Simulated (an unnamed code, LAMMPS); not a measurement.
# Molecular dynamics of a frame of liquid (Li,Cs)F from 1200 K, run at 300 K (116 atoms), part 2 of 3

Aim: follow a frame of liquid (Li,Cs)F from 1200 K, run at 300 K (116 atoms) for a short time with forces from DFT, then look at structure and electrons in the last frame.

unnamed code; Kohn-Sham DFT, PBE, PAW (set soft_2), plane waves.

The cell: 19 Li, 39 Cs and 58 F. The network of bonds at the start is that of the classical potential that made the cell. The cell was made at 1200 K but the dynamics is set to 300 K: the trajectory isn't one at 1200 K. The ion parameters were fitted for water, not for melts. The Brillouin zone is sampled at Γ only, in a cell whose shortest periodic width is 15 Å.

So far: The structure; Making the structure; Dynamics started at 300 K.

## (3) Dynamics started at 300 K (continued)

The trajectory, sampled:

```
time (fs)  T (K)  potential (meV/atom)  conserved (meV/atom)
      0.0    300                   0.0                  0.00
      3.0    308                  -1.0                  0.00
      6.0    330                  -3.9                  0.00
      9.0    364                  -8.2                 -0.01
     13.0    419                 -15.3                 -0.02
     16.0    460                 -20.7                 -0.02
     19.0    495                 -25.3                 -0.02
     22.0    522                 -29.0                 -0.02
     25.0    546                 -32.4                 -0.01
     28.0    575                 -36.6                 -0.01
     31.0    609                 -41.6                 -0.02
     34.0    636                 -45.9                 -0.03
     38.0    650                 -49.0                 -0.03
     41.0    642                 -49.1                 -0.03
     44.0    621                 -47.8                 -0.03
     47.0    594                 -45.5                 -0.02
```

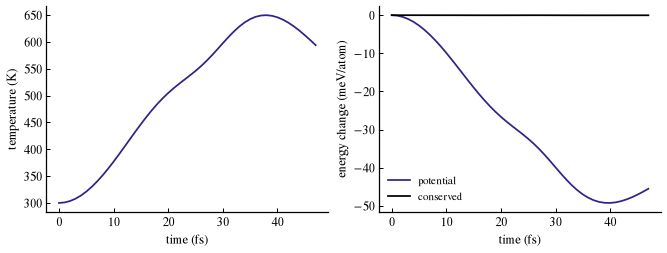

Temperature and energies against time.

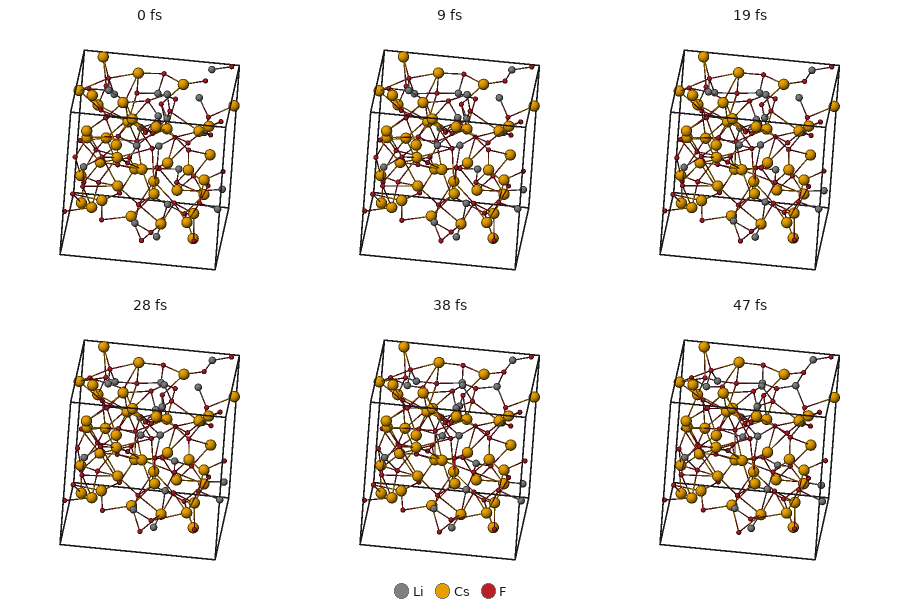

6 frames of the run.

Mean square displacement from the first frame to the last: Li 0.30 Å², Cs 0.014 Å², F 0.13 Å².

Table of mean square displacement by time lag:

```csv
time lag (fs),Cs (Å²),F (Å²),Li (Å²)
1.00,6.8e-6,7.2e-5,2.4e-4
2.00,2.7e-5,2.9e-4,9.8e-4
3.00,6.1e-5,6.5e-4,0.00223
4.00,1.1e-4,0.00116,0.00397
5.00,1.7e-4,0.00181,0.00623
6.00,2.4e-4,0.00261,0.00898
7.00,3.3e-4,0.00355,0.0122
8.00,4.3e-4,0.00464,0.0160
9.00,5.5e-4,0.00588,0.0202
10.00,6.7e-4,0.00725,0.0249
11.00,8.1e-4,0.00877,0.0300
12.00,9.7e-4,0.0104,0.0355
13.00,0.00113,0.0122,0.0414
14.00,0.00131,0.0142,0.0477
15.00,0.00151,0.0162,0.0543
16.00,0.00171,0.0184,0.0612
17.00,0.00193,0.0207,0.0683
18.00,0.00216,0.0232,0.0757
19.00,0.00241,0.0258,0.0833
20.00,0.00266,0.0285,0.0911
21.00,0.00293,0.0313,0.0991
22.00,0.00321,0.0342,0.107
23.00,0.00350,0.0372,0.115
24.00,0.00381,0.0403,0.124
```

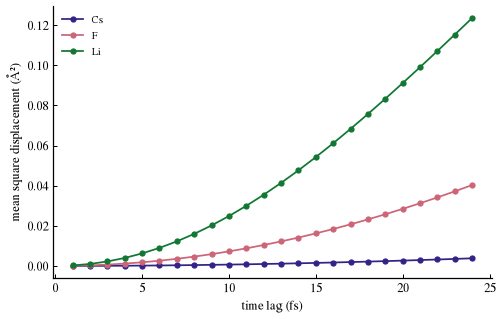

Mean square displacement, plotted against time lag.

Over the second half of 47 fs the temperature averages 612 K, rising from about 561 to 616 K (means over the first and last quarter of that half). The conserved energy stays within 0.033 meV/atom, peak to peak. From first frame to last Li has the largest mean square displacement, 0.30 Å² at the end; the farthest move is 0.97 Å. The mean temperature of 612 K lies well off the 300 K of the input, so the thermostat hasn't yet brought the run to equilibrium. The run spans 0.05 ps, too short for its means to be equilibrium values.

## (4) Local order late in the run

The g(r) is a mean over the second half.

Density 3.04 g/cm³, 30.22 Å³ an atom.

Mean of 13 frames. Pair distribution functions g(r), in bins of 0.2 Å:

| r (Å) | total | F-F | F-Cs | F-Li | Cs-Cs | Cs-Li | Li-Li |
| --- | --- | --- | --- | --- | --- | --- | --- |
| 1.50 | 0.05 | 0.00 | 0.00 | 0.32 | 0.00 | 0.00 | 0.00 |
| 1.70 | 0.93 | 0.00 | 0.00 | 5.71 | 0.00 | 0.00 | 0.00 |
| 1.90 | 1.16 | 0.00 | 0.00 | 7.06 | 0.00 | 0.00 | 0.00 |
| 2.10 | 0.84 | 0.00 | 0.00 | 5.11 | 0.00 | 0.00 | 0.00 |
| 2.30 | 0.35 | 0.00 | 0.00 | 2.17 | 0.00 | 0.00 | 0.00 |
| 2.50 | 0.34 | 0.10 | 0.19 | 1.46 | 0.00 | 0.00 | 0.28 |
| 2.70 | 0.98 | 0.33 | 2.56 | 0.06 | 0.00 | 0.00 | 0.90 |
| 2.90 | 1.85 | 1.34 | 4.10 | 0.46 | 0.00 | 0.02 | 2.41 |
| 3.10 | 1.32 | 1.41 | 2.54 | 0.13 | 0.00 | 0.45 | 1.60 |
| 3.30 | 1.11 | 1.73 | 1.52 | 0.13 | 0.10 | 0.93 | 1.24 |
| 3.50 | 1.14 | 1.42 | 1.06 | 0.10 | 1.00 | 2.47 | 1.00 |
| 3.70 | 0.94 | 0.81 | 0.57 | 0.27 | 1.13 | 3.14 | 1.17 |
| 3.90 | 0.93 | 0.82 | 0.72 | 0.42 | 1.37 | 2.19 | 0.75 |
| 4.10 | 0.80 | 1.21 | 0.31 | 0.52 | 1.04 | 1.56 | 0.71 |
| 4.30 | 0.81 | 0.86 | 0.55 | 0.77 | 1.14 | 1.27 | 0.74 |
| 4.50 | 0.91 | 0.89 | 0.52 | 1.01 | 1.75 | 1.18 | 0.88 |
| 4.70 | 0.91 | 0.76 | 0.74 | 0.96 | 1.29 | 1.25 | 0.93 |
| 4.90 | 1.00 | 0.94 | 1.01 | 1.16 | 0.98 | 1.10 | 0.20 |
| 5.10 | 0.99 | 0.97 | 0.98 | 0.92 | 1.48 | 0.71 | 0.65 |
| 5.30 | 1.10 | 1.02 | 1.12 | 1.16 | 1.50 | 0.81 | 1.00 |
| 5.50 | 1.04 | 1.07 | 1.06 | 1.14 | 1.41 | 0.53 | 0.45 |
| 5.70 | 1.06 | 1.31 | 1.20 | 1.16 | 0.62 | 0.53 | 0.68 |
| 5.90 | 1.01 | 1.12 | 1.05 | 1.35 | 0.69 | 0.49 | 0.84 |
| 6.10 | 1.01 | 0.95 | 1.09 | 1.34 | 0.81 | 0.65 | 0.86 |
| 6.30 | 1.01 | 0.90 | 1.21 | 0.92 | 0.85 | 0.85 | 1.38 |
| 6.50 | 0.93 | 0.83 | 0.89 | 1.07 | 0.98 | 0.92 | 1.48 |
| 6.70 | 0.95 | 0.87 | 0.95 | 1.08 | 0.90 | 0.92 | 1.39 |
| 6.90 | 0.99 | 1.01 | 1.06 | 0.93 | 0.76 | 0.98 | 1.50 |

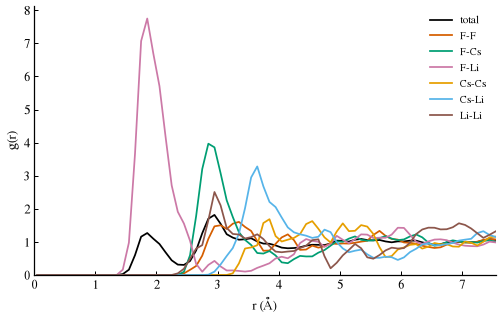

Pair distribution functions, lightly smoothed.

## (5) Single point at the last frame

The last frame is solved again with fuller output, to read the electronic structure of a thermally displaced geometry.

The input, input.yaml:

```yaml
crystal:
  lattice:
    - [15.1905, 0.0, 0.0]
    - [0.0, 15.1905, 0.0]
    - [0.0, 0.0, 15.1905]
  atoms:
    - { symbol: Li, position: [0.52622, 0.55445, 0.78733] }
    - { symbol: Li, position: [0.74261, 0.86536, 0.81921] }
    - { symbol: Li, position: [0.83881, 0.91617, 0.98846] }
    - { symbol: Li, position: [0.53071, 0.81949, 0.834] }
    - { symbol: Li, position: [0.01834, 0.0071, 0.40832] }
    - { symbol: Li, position: [0.45304, 0.45909, 0.60357] }
    - { symbol: Li, position: [0.55769, 0.25959, 0.70715] }
    - { symbol: Li, position: [0.81246, 0.66646, 0.65021] }
    - { symbol: Li, position: [0.94949, 0.95144, 0.10418] }
    - { symbol: Li, position: [0.45887, 0.05369, 0.27916] }
    - { symbol: Li, position: [0.6758, 0.68557, 0.33102] }
    - { symbol: Li, position: [0.54934, 0.46341, 0.97077] }
    - { symbol: Li, position: [0.4088, 0.8599, 0.56413] }
    - { symbol: Li, position: [0.63165, 0.50952, 0.23452] }
    - { symbol: Li, position: [0.18448, 0.63402, 0.85331] }
    - { symbol: Li, position: [0.2747, 0.54964, 0.4631] }
    - { symbol: Li, position: [0.10573, 0.18957, 0.54012] }
    - { symbol: Li, position: [0.24235, 0.81724, 0.81887] }
    - { symbol: Li, position: [0.53807, 0.29093, 0.89829] }
    - { symbol: Cs, position: [0.80759, 0.39375, 0.78269] }
    - { symbol: Cs, position: [0.16056, 0.83741, 0.28937] }
    - { symbol: Cs, position: [0.1744, 0.11927, 0.29406] }
    - { symbol: Cs, position: [0.32561, 0.65445, 0.68286] }
    - { symbol: Cs, position: [0.62096, 0.18982, 0.19401] }
    - { symbol: Cs, position: [0.31773, 0.25489, 0.98609] }
    - { symbol: Cs, position: [0.82573, 0.30337, 0.25219] }
    - { symbol: Cs, position: [0.29416, 0.30301, 0.58256] }
    - { symbol: Cs, position: [0.11205, 0.38748, 0.96439] }
    - { symbol: Cs, position: [0.87081, 0.81967, 0.43486] }
    - { symbol: Cs, position: [0.79325, 0.03385, 0.29132] }
    - { symbol: Cs, position: [0.11098, 0.99636, 0.63131] }
    - { symbol: Cs, position: [0.06988, 0.71385, 0.05625] }
    - { symbol: Cs, position: [0.55427, 0.03124, 0.94511] }
    - { symbol: Cs, position: [0.30575, 0.03857, 0.7819] }
    - { symbol: Cs, position: [0.85639, 0.59455, 0.26071] }
    - { symbol: Cs, position: [0.67454, 0.6752, 0.97391] }
    - { symbol: Cs, position: [0.00305, 0.73543, 0.82052] }
    - { symbol: Cs, position: [0.54711, 0.30076, 0.43859] }
    - { symbol: Cs, position: [0.82146, 0.40882, 0.0312] }
    - { symbol: Cs, position: [0.3747, 0.42431, 0.81251] }
    - { symbol: Cs, position: [0.09011, 0.48138, 0.62576] }
    - { symbol: Cs, position: [0.33147, 0.10127, 0.47097] }
    - { symbol: Cs, position: [0.20599, 0.54122, 0.16307] }
    - { symbol: Cs, position: [0.7588, 0.49024, 0.46669] }
    - { symbol: Cs, position: [0.13287, 0.95269, 0.9882] }
    - { symbol: Cs, position: [0.87387, 0.22436, 0.51883] }
    - { symbol: Cs, position: [0.42159, 0.34327, 0.17209] }
    - { symbol: Cs, position: [0.45166, 0.5926, 0.38058] }
    - { symbol: Cs, position: [0.07181, 0.40468, 0.38811] }
    - { symbol: Cs, position: [0.57772, 0.02632, 0.47777] }
    - { symbol: Cs, position: [0.58109, 0.7184, 0.62901] }
    - { symbol: Cs, position: [0.09759, 0.18496, 0.79681] }
    - { symbol: Cs, position: [0.39286, 0.79912, 0.28868] }
    - { symbol: Cs, position: [0.6636, 0.84497, 0.1584] }
    - { symbol: Cs, position: [0.18765, 0.76664, 0.50359] }
    - { symbol: Cs, position: [0.87926, 0.15144, 0.932] }
    - { symbol: Cs, position: [0.37491, 0.75964, 0.98928] }
    - { symbol: Cs, position: [0.64191, 0.0459, 0.6965] }
    - { symbol: F, position: [0.55439, 0.6584, 0.81896] }
    - { symbol: F, position: [0.55161, 0.17221, 0.58897] }
    - { symbol: F, position: [0.52577, 0.84049, 0.94997] }
    - { symbol: F, position: [0.0865, 0.60313, 0.91814] }
    - { symbol: F, position: [0.65618, 0.5783, 0.32703] }
    - { symbol: F, position: [0.4747, 0.21024, 0.81064] }
    - { symbol: F, position: [0.29743, 0.46003, 0.64239] }
    - { symbol: F, position: [0.28939, 0.59013, 0.88107] }
    - { symbol: F, position: [0.46252, 0.15552, 0.32727] }
    - { symbol: F, position: [0.86061, 0.01858, 0.46884] }
    - { symbol: F, position: [0.49212, 0.55144, 0.67188] }
    - { symbol: F, position: [0.03482, 0.88649, 0.15523] }
    - { symbol: F, position: [0.50433, 0.3573, 0.97539] }
    - { symbol: F, position: [0.81563, 0.7757, 0.7116] }
    - { symbol: F, position: [0.6012, 0.51376, 0.06313] }
    - { symbol: F, position: [0.30425, 0.92207, 0.57423] }
    - { symbol: F, position: [0.36169, 0.48531, 0.48766] }
    - { symbol: F, position: [0.04199, 0.88636, 0.43472] }
    - { symbol: F, position: [0.76184, 0.99575, 0.86704] }
    - { symbol: F, position: [0.35769, 0.99367, 0.30758] }
    [... 32 atom lines left out ...]
    - { symbol: F, position: [0.57366, 0.76655, 0.34103] }
    - { symbol: F, position: [0.09805, 0.07656, 0.46739] }
    - { symbol: F, position: [0.78931, 0.82606, 0.93348] }
    - { symbol: F, position: [0.84078, 0.22434, 0.10209] }
    - { symbol: F, position: [0.66439, 0.26672, 0.78718] }
    - { symbol: F, position: [0.51856, 0.88982, 0.58411] }
kpoints:
  mp_grid: { grid: [1, 1, 1] }
hamiltonian:
  xc: pbe
scf:
  occupations: { method: gaussian, width: 0.05 }
output:
  forces: true
  stress: true
  populations: true
  dos:
    method: { smearing: { sigma: 0.15 } }
    de: 0.1
    projected: { site_lists: { Cs: [Cs], F: [F], Li: [Li] } }
  eigenvalues: true
  write_density: true
  write_potential: true
  volumetric_format: npy
```

Launch:

```bash
dft run input.yaml --threads 4 --pin off --max-ram 8192MiB --backend cpu --events-out ev --progress --plain --runs-dir out
```

Numbers of over 12 decimals in the logs are rounded to 6 here.

Output:

```text
[...]
Crystal: 116 atoms, lattice volume = 3505.227 Å³
Basis set: ecut = 420 eV, 68507 PW (Γ), exchange–correlation on 216×216×216 points (8 copies of the dense FFT grid, shifted against one another)
Bands: 523, of which v1, the nominal top of the filled ones, is band 407 counted from 1 (406 counted from 0)
Symmetry: 1 space group operations
[...]
k-points: 1
[...]
SCF iter   1: F=—  HF=-272068.665413 eV  |F-HF|=—  |Δ(HF+E_count)|=         —  Δρ=1.33e-3  dr2=1.23e-1  ethr=1.77e-3  ⟨swp⟩=7.0  Hψ=2463  notcnv=0  defer=86
[...]
SCF iter  10: F=-272068.652724 eV  HF=-272068.652724 eV  |F-HF|=1.34e-8  |Δ(HF+E_count)|=   2.31e-8  Δρ=8.96e-7  dr2=2.89e-8  ethr=1.23e-11  ⟨swp⟩=22.0  Hψ=4483  notcnv=0
SCF 1 converged in 10 iterations: F = -272068.652724 eV  dr2 = 2.89e-8
[...]
WARN: The input density's exchange-correlation potential varies sharply where the density is thin. Do not read a vacuum level from v_tot or v_xc, or from such a field of the output density. On a cell that repeats whose density bears no net charge and no dipole along the vacuum's axis use v_es (v_loc + v_h of the components); [...]
SCF converged after 10 iterations
Free energy (F): -272068.652724 eV
[...]
Internal energy: -272068.652724 eV  (E = F + TS)
E sigma→0 (E₀):  -272068.652724 eV
Fermi energy:    2.667569 eV
[...]
--- Forces (eV/Å), atoms counted from 1 ---
  atom   1  Li     0.84048922    -0.00066450    -0.44087659
  atom   2  Li     0.15717902     0.11069403     0.16935040
  atom   3  Li    -0.07990087     0.71516753    -0.26786318
  atom   4  Li    -0.47946305    -0.44813550     0.19003420
  atom   5  Li    -0.14675381    -0.15949493     0.69294680
  atom   6  Li    -0.64410692     0.41100484     0.12918634
  atom   7  Li    -0.18691660     0.09685495     0.07099559
  atom   8  Li     0.00289558     0.27428696     0.14397548
  atom   9  Li     0.43458128     0.10046163     0.41520562
  atom  10  Li    -0.01653041    -0.62186832    -0.39166939
  atom  11  Li    -1.19680003     1.50080273     0.55227805
  atom  12  Li     1.13242448    -0.11217115     0.16197244
  atom  13  Li    -0.65465888    -0.23863708    -0.04915890
  atom  14  Li    -0.28924870    -0.72019696    -0.39222575
[...]
atom 115  F     -0.39603032    -0.23101105    -0.34999965
  atom 116  F      0.23971511     0.55229303    -0.05709570
  max |Σ_I F_I| component: 1.04e-4 eV/Å
--- Stress (GPa, compression-positive) ---
       -0.675092       0.162640      -0.013194
        0.162640      -0.430657      -0.061019
       -0.013193      -0.061020      -0.185561
  P = ⅓ Tr σ = -0.4304 GPa (-4.304 kbar)
--- Band table (eV) ---
[...]
--- Löwdin populations: 116 sites ---
  site symbol       q [e]
     0     Li      2.2109
     1     Li      2.2047
     2     Li      2.2028
[...]
115      F      7.7899
  spilling = 0.006854 (of n_electrons = 814.000000)
```

Elapsed: 75 s, on 4 threads of Arm Neoverse V2, shared host; peak memory 4.7 GiB.

The program notes that the exchange-correlation potential is rough where the density is thin.

Numbers from this run:

| Property | Result |
| --- | --- |
| free energy | -272068.6527 eV |
| free energy per atom | -2345.4194 eV/atom |
| SCF cycles | 10 |
| pressure | -0.4304 GPa |
| r.m.s. force component | 0.3798 eV/Å |
| longest force | 1.997 eV/Å |
| Fermi energy | 2.668 eV |
| gap (highest filled to lowest empty level) | 3.231 eV |
| spilling of the projection | 0.006854 |

Length of the force by element:

```
element  coordination  atoms  mean length of the force (eV/Å)  spread   least   most
     Cs           all     39                            0.557   0.213   0.115  0.908
      F           all     58                            0.523   0.272  0.0886   1.37
     Li           all     19                            0.800   0.461   0.132   2.00
```

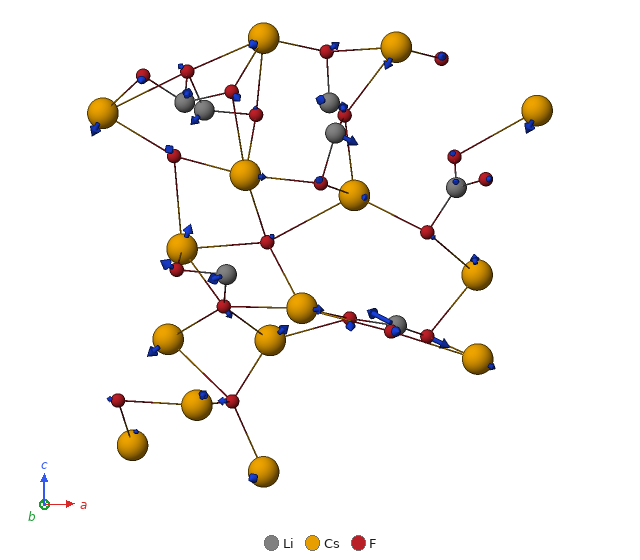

Forces as arrows; the longest in the cell is 2.00 eV/Å. Drawn is a slice 5 Å thick, seen along the normal of the ac plane.

(Part 2 of 3 ends here.)

[Logs are printed without paths, hosts, clocks, repeated set-up lines and the standing remarks that a program may print on its own settings, such as how far it seeks lower states.]

[Hosts, paths, dates, database ids (printed as entryN), source tags and the programs' standing remarks are cut or masked in the printed files.]
